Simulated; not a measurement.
**Single-point calculation of MoS2**

System: MoS2 (R3m, 3 atoms in the cell).
Method: DFT, r2SCAN, plane waves, PAW, no spin polarisation.

The structure was built on a prototype by a generator. Some settings of this run were made unusual or wrong on purpose. The geometry comes from this level: r2scan-rvv10.

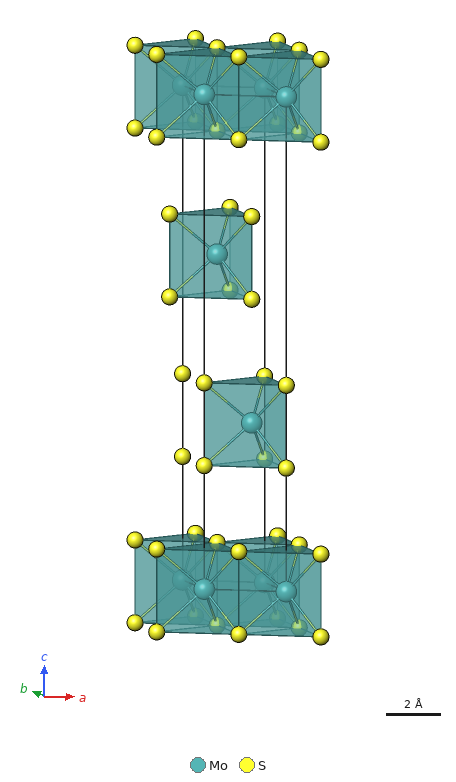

**Figure 1.** The input geometry (polyhedral view of the cell 3 times as large as that of the calculation, set on its symmetry axes, seen slightly off an axis; polyhedra are completed across the faces of the cell). An atom can appear more than once, as a periodic image.

## Input
```yaml
crystal:
  lattice:
    - [1.5875907347, 0.916595938, 6.1939395993]
    - [-1.5875907347, 0.916595938, 6.1939395993]
    - [0.0, -1.833191876, 6.1939395993]
  atoms:
    - { symbol: Mo, position: [-1.46007e-05, -1.46007e-05, -1.46007e-05] }
    - { symbol: S, position: [0.4170015121, 0.4170015121, 0.4170015121] }
    - { symbol: S, position: [0.2496797553, 0.2496797553, 0.2496797553] }
kpoints:
  mp_grid: { grid: [1, 1, 1] }
hamiltonian:
  xc: r2scan
scf:
  occupations: { method: fixed }
output:
  optics:
    e_range: [0, 15]
    de: 0.2
    sigma: 0.05
    scissors: 1.0
    scheme: fermi_dirac
    bands: scf
  write_density: true
  write_potential: true
  elf: true
  volumetric_format: npy
```

Hardware: 4 threads of Arm Neoverse V1, 24 GiB of memory available, shared host.

Command:
```bash
dft run input.yaml --threads 4 --pin off --max-ram 3686MiB --backend cpu --events-out ev --progress --plain --runs-dir out
```

## Log
```
basis.fft_grid_basis auto: the FFT boxes are laid along the combinations [[1, -1, 0], [0, 1, 0], [0, -1, 1]] of the cell's own vectors, 3.175, 6.460 and 3.175 Å long. The dense box has 24×48×24 points. Along the cell's own vectors, as sized, it would have 48×48×48, 4.00 times as many. Of the 6 symmetry operations that the crystal satisfies within crystal.symmetry.tolerance (time reversal apart; of a slab, those that keep its plane) the dense box along the cell's own vectors carries 6, and the one as laid loses 4 of those. basis.fft_grid_basis: typed keeps the cell's own vectors: state it where this run's energies or levels are differenced outside the engine with another run's, or held beside a run that keeps those vectors. Those combinations have planes normal to reciprocal vector 3, as the cell's own vectors have. Each planar average written beside output.write_density, output.write_potential has a row for each plane of the box: 24. The volumetric files lie along those combinations, not along the cell's own vectors: a cube or XSF file states them, and fields.json those of NumPy files.
Engine: dft, aarch64-unknown-linux-gnu
Pseudopotentials: kind: paw
Pseudopotential: Mo, paw, valence charge 14, recommended cutoff 500 eV (meta_gga), Mo.paw
Pseudopotential: S, paw, valence charge 6, recommended cutoff 500 eV (meta_gga), S.paw
Functional definition: r2SCAN
  parameter k0 = 0.174
  parameter k1 = 0.065
  parameter a1 = 4.9479
  exchange = r2scan_x(k0 = k0, k1 = k1, a1 = a1)
  correlation = r2scan_c
Crystal: 3 atoms, lattice volume = 54.080 Å³
Basis set: ecut = 500 eV, 1379 PW (Γ), FFT grids on a1−a2, a2, −a2+a3, exchange–correlation on 96×192×96 points (64 copies of the dense FFT grid, shifted against one another)
Bands: 17, of which v1, the nominal top of the filled ones, is band 13 counted from 1 (12 counted from 0)
Symmetry: 6 space group operations
Space group: R3m (ITA 160), of the structure as read, at distance tolerance 3.8e-5 Å
k-points: 1
Non-local potential: Mo, projectors of the file, l = 0: 3, l = 1: 2, l = 2: 2, l = 3: 1
Non-local potential: S, projectors of the file, l = 0: 2, l = 1: 2, l = 2: 2
PAW form: soft (Blöchl's): semilocal exchange-correlation on the pseudo side does not see the compensation charge
PAW frozen core: Mo, regenerated for the run's functional (the file was generated under x = pbe(κ = 0.804, μ = 0.2195149727645171), c = pbe(β = 0.06672455060314922))
PAW frozen core: S, regenerated for the run's functional (the file was generated under x = pbe(κ = 0.804, μ = 0.2195149727645171), c = pbe(β = 0.06672455060314922))
PAW one-centre angular grid: Mo, 590 points (default); XC on 160 Gauss nodes
PAW one-centre angular grid: S, 302 points (default); XC on 160 Gauss nodes
Initial density: superposition of atomic densities (neutral atoms: chi_scale 0, normalization atom), corrected by the library's trained network
Initial wavefunctions: pseudopotential atomic-orbital guess
Functional: x = r2scan, c = r2scan; τ floored in thin density (d = 2e-4 eV/Å³)
SCF iter   1: F=—  HF=-6774.841537 eV  |F-HF|=—  |Δ(HF+E_count)|=         —  Δρ=1.01e-1  dr2=1.36e1  dr2_τ=4.20e-1  ethr=1.77e-3  ⟨swp⟩=5.0  Hψ=81  notcnv=0
preconditioner: auto → none  [insulator: Δε(μ)=3.280 eV  Ē_g=8.042 eV  n_scr=16 (ndim 8)  ℏωp=21.4 eV  f_vac=0.018  ε∞_Penn≈8.1]
SCF iter   2: F=—  HF=-6785.063011 eV  |F-HF|=—  |Δ(HF+E_count)|=    1.02e1  Δρ=2.06e-1  dr2=7.33e1  dr2_τ=3.87e0  ethr=1.77e-3  ⟨swp⟩=4.0  Hψ=56  notcnv=0  recentre
SCF iter   3: F=—  HF=-6773.707590 eV  |F-HF|=—  |Δ(HF+E_count)|=    1.14e1  Δρ=3.66e-2  dr2=5.41e-1  dr2_τ=4.01e-2  ethr=1.77e-3  ⟨swp⟩=4.0  Hψ=53  notcnv=0
SCF iter   4: F=—  HF=-6773.735968 eV  |F-HF|=—  |Δ(HF+E_count)|=   2.84e-2  Δρ=1.65e-2  dr2=1.95e-1  dr2_τ=2.24e-2  ethr=1.77e-3  ⟨swp⟩=2.0  Hψ=35  notcnv=0
SCF iter   5: F=—  HF=-6773.736649 eV  |F-HF|=—  |Δ(HF+E_count)|=   6.80e-4  Δρ=7.67e-3  dr2=5.47e-2  dr2_τ=4.06e-3  ethr=7.50e-4  ⟨swp⟩=2.0  Hψ=27  notcnv=0  defer=2
SCF iter   6: F=—  HF=-6773.731134 eV  |F-HF|=—  |Δ(HF+E_count)|=   5.51e-3  Δρ=3.43e-3  dr2=2.29e-2  dr2_τ=5.81e-4  ethr=2.10e-4  ⟨swp⟩=3.0  Hψ=27  notcnv=0  defer=2
SCF iter   7: F=—  HF=-6773.728035 eV  |F-HF|=—  |Δ(HF+E_count)|=   3.10e-3  Δρ=1.04e-3  dr2=7.20e-4  dr2_τ=4.53e-5  ethr=8.79e-5  ⟨swp⟩=2.0  Hψ=21  notcnv=0  defer=2
SCF iter   8: F=—  HF=-6773.727959 eV  |F-HF|=—  |Δ(HF+E_count)|=   7.56e-5  Δρ=2.34e-4  dr2=3.18e-5  dr2_τ=4.29e-6  ethr=2.77e-6  ⟨swp⟩=3.0  Hψ=32  notcnv=0  defer=2
SCF iter   9: F=—  HF=-6773.727974 eV  |F-HF|=—  |Δ(HF+E_count)|=   1.51e-5  Δρ=4.33e-5  dr2=7.16e-7  dr2_τ=1.90e-7  ethr=1.22e-7  ⟨swp⟩=2.0  Hψ=24  notcnv=0
SCF iter  10: F=—  HF=-6773.727972 eV  |F-HF|=—  |Δ(HF+E_count)|=   2.67e-6  Δρ=1.54e-5  dr2=1.67e-7  dr2_τ=1.17e-8  ethr=2.75e-9  ⟨swp⟩=2.0  Hψ=29  notcnv=0
SCF iter  11: F=—  HF=-6773.727972 eV  |F-HF|=—  |Δ(HF+E_count)|=   2.93e-9  Δρ=2.76e-6  dr2=9.38e-9  dr2_τ=9.50e-10  ethr=6.43e-10  ⟨swp⟩=3.0  Hψ=29  notcnv=0
SCF iter  12: F=—  HF=-6773.727972 eV  |F-HF|=—  |Δ(HF+E_count)|=  4.42e-10  Δρ=1.37e-6  dr2=2.39e-9  dr2_τ=1.09e-10  ethr=3.61e-11  ⟨swp⟩=2.0  Hψ=19  notcnv=0
SCF iter  13: F=—  HF=-6773.727972 eV  |F-HF|=—  |Δ(HF+E_count)|=  9.64e-11  Δρ=5.17e-7  dr2=2.73e-10  dr2_τ=3.82e-12  ethr=9.18e-12  ⟨swp⟩=1.0  Hψ=17  notcnv=0
SCF iter  14: F=—  HF=-6773.727972 eV  |F-HF|=—  |Δ(HF+E_count)|=  5.46e-12  Δρ=1.22e-7  dr2=1.81e-11  dr2_τ=2.36e-13  ethr=1.05e-12  ⟨swp⟩=2.0  Hψ=18  notcnv=0
SCF iter  15: F=-6773.727972 eV  HF=-6773.727972 eV  |F-HF|=1.82e-12  |Δ(HF+E_count)|=  3.64e-12  Δρ=2.05e-8  dr2=2.69e-13  dr2_τ=1.03e-14  ethr=1.00e-12  ⟨swp⟩=3.0  Hψ=54  notcnv=0
SCF 1 converged in 15 iterations: F = -6773.727972 eV  dr2 = 2.69e-13
  greatest PAW one-centre occupation: 0.997 electrons in one spin orbital (limit 2), on the Mo atom at site 0 (counted from 0), in its partial waves of l = 0
```

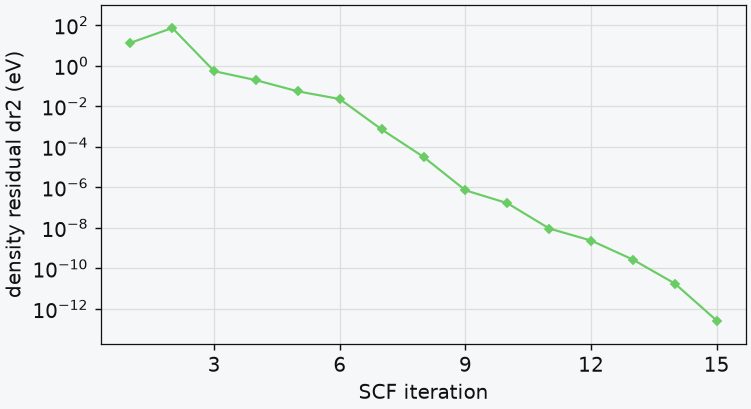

**Figure 2.** Convergence of the self-consistent field: density residual dr2 against the SCF iteration. The residual comes down, with one marked jump up, by a factor of about 5, at step 2.

```
Optics k sum: 0 of 1 k-points
Optics k sum: 1 of 1 k-points
Optics k sum: 0 of 1 k-points
Optics k sum: 1 of 1 k-points
Optics k sum: 0 of 1 k-points
Optics k sum: 1 of 1 k-points
SCF converged after 15 iterations
Free energy (F): -6773.727972 eV
Harris-Foulkes:  -6773.727972 eV  (|F-HF|=1.82e-12)
Internal energy: -6773.727972 eV  (E = F + TS)
E sigma→0 (E₀):  -6773.727972 eV
Fermi energy:    10.391425 eV
--- Per-component energies (eV) ---
  E_band       = -146.038035
  E_kinetic    = 676.081303
  E_local      = -2029.045379  (includes V_loc(G=0)·N_el)
  E_nonlocal   = 197.527857
  E_hartree    = 794.451029
  E_xc         = -364.877464
  E_vxc        = -449.182591  (∫ρ·V_xc dr)
  E_paw        = -4437.381701  (= ΣΔE_a)
  E_vpaw       = -156.293602  (= ΣTr[D̂ρ^β])
  E_aug_tail   = 0.000010  (compensation charges beyond the density's cutoff)
  E_vtau       = 25.972325  (kinetic-family band-sum trace: ∫τ·v_τ [+ j·A + Jᵃ·Aᵃ] dr)
  E_ewald      = -1610.042890
  E_core_change = -0.440737  (= ΣΔE_core)
  E_smearing   = -0.000000  (= −TS)
  E_closure    = -0.000000  (closes the sum)
  Σ components = -6773.727972   (vs F -6773.727972, Δ=0.00e0)
--- Band table (eV) ---
  k-point 0: bands = ["-50.6897", "-24.1216", "-24.0290", "-24.0290", "-4.8155", "-3.2461", "4.0855", "7.9838", "7.9838", "8.9259", "8.9259", "9.6156", "10.3914", "13.5155", "13.5155", "13.6207", "13.6207"]
```

## File rho_z.tsv
```
# z_ang	rho[e/angstrom^3]
# format = dft-planar-average/11
# lattice	1.587590735	0.916595938	6.193939599
# lattice	-1.587590735	0.916595938	6.193939599
# lattice	0.000000000	-1.833191876	6.193939599
# sites	3
# site	42	0.000000000	0.000000000	-0.000271308
# site	16	0.000000000	0.000000000	7.748646536
# site	16	0.000000000	0.000000000	4.639503970
0.000000	7.301259e-1
0.269147	7.586287e-1
0.538294	7.577373e-1
0.807441	7.268858e-1
1.076588	6.723216e-1
1.345735	6.069895e-1
1.614882	5.448755e-1
1.884029	4.947179e-1
2.153175	4.578549e-1
2.422322	4.297845e-1
2.691469	4.047890e-1
2.960616	3.800162e-1
3.229763	3.544555e-1
3.498910	3.273418e-1
3.768057	2.991403e-1
4.037204	2.723432e-1
4.306351	2.531441e-1
4.575498	2.518613e-1
4.844645	2.780812e-1
5.113792	3.348804e-1
5.382939	4.165057e-1
5.652086	5.099430e-1
5.921232	6.002261e-1
6.190379	6.758648e-1
```

## File optics_head.txt
```
# E[eV]	eps2_xx	eps2_yy	eps2_zz	eps2_xy	eps2_xz	eps2_yz	eps1_xx	eps1_yy	eps1_zz	eps1_xy	eps1_xz	eps1_yz	loss_summed_bands_xx	loss_summed_bands_yy	loss_summed_bands_zz
# format = dft-optics/6
# eps_inf(xx yy zz) = 10.058643 10.058643 5.788443
# eps_inf_bands = summed_by_request
# eps_inf_summed_bands(xx yy zz) = 10.058643 10.058643 5.788443
# k_sum = mesh_cells
# eps2_relative_error = 0.2846
# eps_inf_relative_error = 0.0871
# f_sum_n_eff(xx yy zz) = 10.677126 10.677126 10.417840 of n_electrons = 26.000000
# f_sum_n_eff_momentum_only(xx yy zz) = 8.816108 8.816108 9.131478
# loss_f_sum_n_eff(xx yy zz) = 12.483385 12.483385 11.730362
# perfect_screening_sum(xx yy zz) = 0.900583 0.900583 0.827242
# perfect_screening_sum_on_rows(xx yy zz) = 0.864346 0.864346 0.681118
# the maxima of the summed bands' own loss function (the loss_summed_bands columns) are measured between the rows too: peak_sampling_summed_bands says what part of their heights the rows count for, and missed_extrema_summed_bands lists those of which they count for under four fifths, the half width
# peak_sampling_summed_bands_xx(least_part_sampled least_sampled_at_ev n_extrema n_missed) = 9.577439e-1 4.9522840217670545 10 0
# peak_sampling_summed_bands_yy(least_part_sampled least_sampled_at_ev n_extrema n_missed) = 9.577439e-1 4.9522840217670545 10 0
# peak_sampling_summed_bands_zz(least_part_sampled least_sampled_at_ev n_extrema n_missed) = 8.444460e-1 3.5140770181292376 8 0
# n_bands = 17
# the loss_summed_bands columns' heights are not shown to be converged in n_bands (the SCF's count)
# valid_up_to_ev = 2.640703
# loss_band_truncation_warned_of = loss_summed_bands_xx loss_summed_bands_yy loss_summed_bands_zz
# least_direct_gap_ev = 3.124104e0 at k(fractional) = 0.000000 0.000000 0.000000, k_point = 0, channel = 0, bands = 12 13 (counted from 0)
# evaluated_top_ev = 69.600000
# all_electron_strengths = true
```

## What the run reported

```json
{"quantity": "outcome", "value": "converged"}
{"quantity": "space group (tolerance 0.01 Å)", "value": "R3m (160)"}
{"quantity": "electrons treated", "value": "26"}
{"quantity": "free energy", "value": "−6773.7280 eV"}
{"quantity": "Fermi energy", "value": "10.391 eV"}
{"quantity": "gap on the k-point mesh", "value": "3.12 eV"}
{"quantity": "wall time", "value": "5.4 s (CPU time 17 s)"}
{"quantity": "peak memory", "value": "0.58 GiB"}
```

Some settings of this run were drawn to be unusual or wrong. It converged; results that depend on the unusual settings are not reference values. So coarse a mesh can miss the band edges, so the true gap of this method can be much smaller, or zero.
